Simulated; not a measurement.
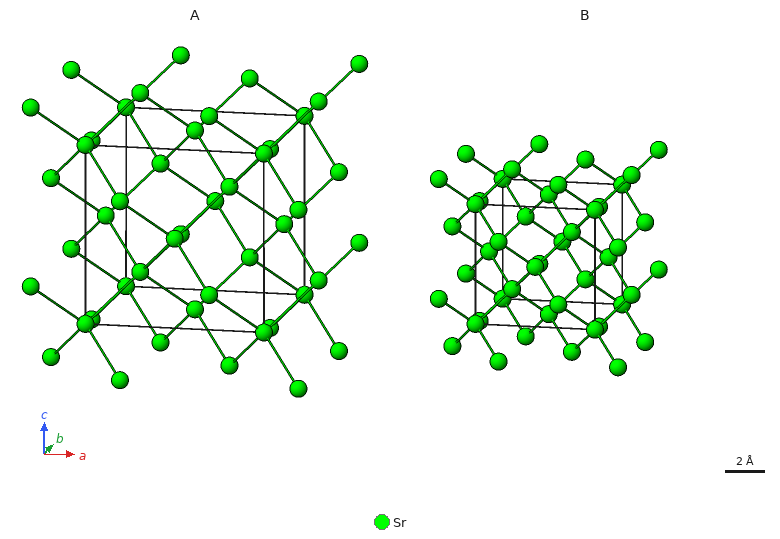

Two geometries of a crystal of Sr (a generated structure, set up in Fd-3m), drawn at one scale. One is the start of a relaxation, the other its converged end. A ball-and-stick model of the conventional cell (4 times the calculation's cell), seen slightly off an axis. Lengths and directions refer to the drawn axes.

The calculation used an electronic-structure code, DFT, PBE, PAW with the program's default frozen-core files, scalar-relativistic. (plane-wave cutoff 420 eV; k-point mesh 11 × 11 × 11; occupations fermi dirac; smearing width 0.08 eV; no spin polarisation; cell and atoms relaxed; force threshold 0.005 eV/Å; at most 80 steps)

**Which one is relaxed?**

Structure A is the relaxed one. Case: cell and atoms relaxed from a first guess. The energy falls by 1.971 eV per cell of the calculation in 12 accepted moves (14 points after the start). All forces vanish by symmetry, so only the cell relaxes. Pressure: 8.47 GPa at the start and 0.01 GPa at the end. At 2 points the geometry stayed and the basis and grid were re-selected for the new cell (energy shift of 0.164 eV per cell of the calculation at most each time). No atom moves by more than 0.005 Å relative to the cell. The volume changes by +233.3 %, with a = b = c 6.439 → 9.618 Å (+49.4 %). Near-neighbour distances that change, for instance: Sr–Sr 2.788 → 4.165 Å. The space group stays Fd-3m (No. 227).

Cost: the run behind this (2 atoms in its input) took 49 s on one thread (processor not recorded). The program was a development build.
